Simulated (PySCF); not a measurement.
# C$_{5}$H$_{7}$FOS: single-point calculation

C$_{5}$H$_{7}$FOS, computed with LC-wPBE/cc-pVDZ single-point energy, IEF-PCM acetone (PySCF 2.14.0).

The geometry comes from this level: GFN2-xTB.

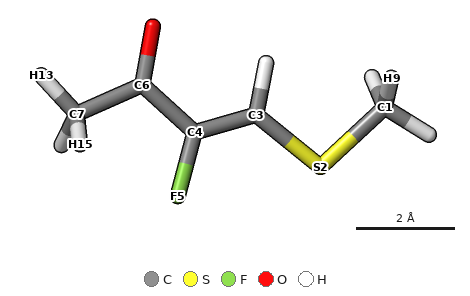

Figure 1. The structure as given in the input (stick view, seen at a tilt; atoms are numbered from 1 in the order of the input). Bond lengths as drawn: C–C 1.34 to 1.50 Å, C–F 1.35 Å, C–H 1.08 to 1.09 Å, C–O 1.21 Å and C–S 1.72 to 1.82 Å.

The input
```
{"job": {"xc": "LC-wPBE", "basis": "cc-pVDZ", "solvent": "acetone", "kind": "sp"}, "charge": 0, "multiplicity": 1}
C     -3.357223     0.257968     0.395827
S     -1.952841     1.306449    -0.091440
C     -0.681331     0.145897     0.012793
C      0.618694     0.372856    -0.238546
F      1.050031     1.601176    -0.613059
C      1.643423    -0.673013    -0.128816
C      3.042033    -0.228274    -0.454140
O      1.352535    -1.804684     0.202255
H     -3.203432    -0.109280     1.405783
H     -3.456982    -0.564923    -0.305110
H     -4.242286     0.884739     0.360170
H     -0.954917    -0.855526     0.305624
H      3.728690    -1.063508    -0.353073
H      3.074684     0.160422    -1.470445
H      3.334510     0.577690     0.216716
```

The first line tells a small driver script what to run in PySCF; the rest is the geometry in Å.

Machine: 1 CPU thread, shared host.

Launch command:
```bash
OMP_NUM_THREADS=1 python <driver script> task.json out
```

What the program printed
```
coarse grid: 13568 points
cycle   1  E = -767.4380998012  dE =  1.507e+00  |g| = 9.687e-01  |ddm| = 6.865e+00
cycle   2  E = -767.3446301105  dE =  9.347e-02  |g| = 1.282e+00  |ddm| = 2.902e+00
cycle   3  E = -767.6369749362  dE = -2.923e-01  |g| = 6.876e-02  |ddm| = 1.593e+00
cycle   4  E = -767.6383662770  dE = -1.391e-03  |g| = 4.444e-02  |ddm| = 1.805e-01
cycle   5  E = -767.6388438424  dE = -4.776e-04  |g| = 1.357e-02  |ddm| = 7.912e-02
cycle   6  E = -767.6389239188  dE = -8.008e-05  |g| = 4.926e-03  |ddm| = 3.334e-02
cycle   7  E = -767.6389415975  dE = -1.768e-05  |g| = 1.951e-03  |ddm| = 1.783e-02
cycle   8  E = -767.6389453462  dE = -3.749e-06  |g| = 5.878e-04  |ddm| = 8.940e-03
final grid: 128208 points
cycle   9  E = -767.6541933196  dE = -4.868e-05  |g| = 9.747e-03  |ddm| = 6.927e-02
cycle  10  E = -767.6541951627  dE = -1.843e-06  |g| = 1.024e-02  |ddm| = 2.575e-02
cycle  11  E = -767.6542121452  dE = -1.698e-05  |g| = 8.134e-04  |ddm| = 1.254e-02
cycle  12  E = -767.6542122910  dE = -1.458e-07  |g| = 3.434e-04  |ddm| = 1.864e-03
cycle  13  E = -767.6542123220  dE = -3.103e-08  |g| = 1.483e-04  |ddm| = 8.537e-04
cycle  14  E = -767.6542123279  dE = -5.829e-09  |g| = 3.565e-05  |ddm| = 2.420e-04
cycle  15  E = -767.6542123291  dE = -1.249e-09  |g| = 1.276e-05  |ddm| = 1.764e-04
cycle  16  E = -767.6542123293  dE = -1.592e-10  |g| = 5.206e-06  |ddm| = 5.413e-05
```

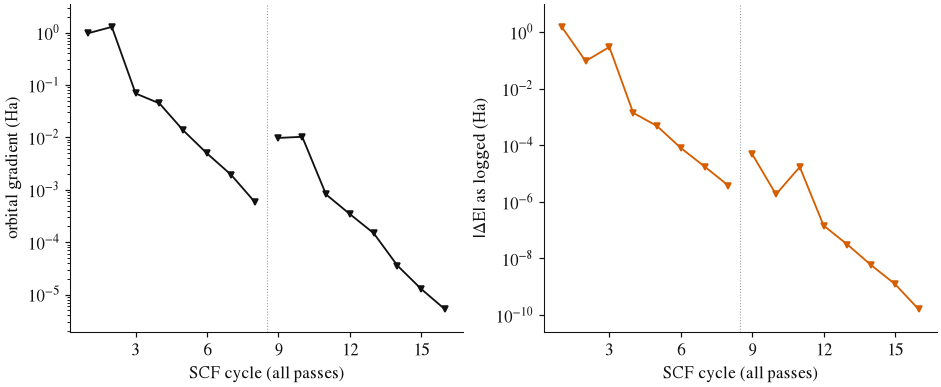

Figure 2. Convergence of the self-consistent field: orbital gradient and size of the energy change against the SCF cycle. The dotted line marks the change from a coarse to the final integration grid. The first 8 cycles use a coarse grid, the final grid takes over at cycle 9, and the field converges after 16 cycles in all.

```
converged SCF energy = -767.6542123293
```

Results in brief

```csv
quantity,value
outcome,converged
total energy,−767.654212 hartree
HOMO,−8.83 eV
LUMO,0.72 eV
dipole moment,1.90 D
wall time,13 s
peak memory,0.7 GiB
```

Hardware used: one thread of Arm Neoverse V1. The machine was shared with other jobs.
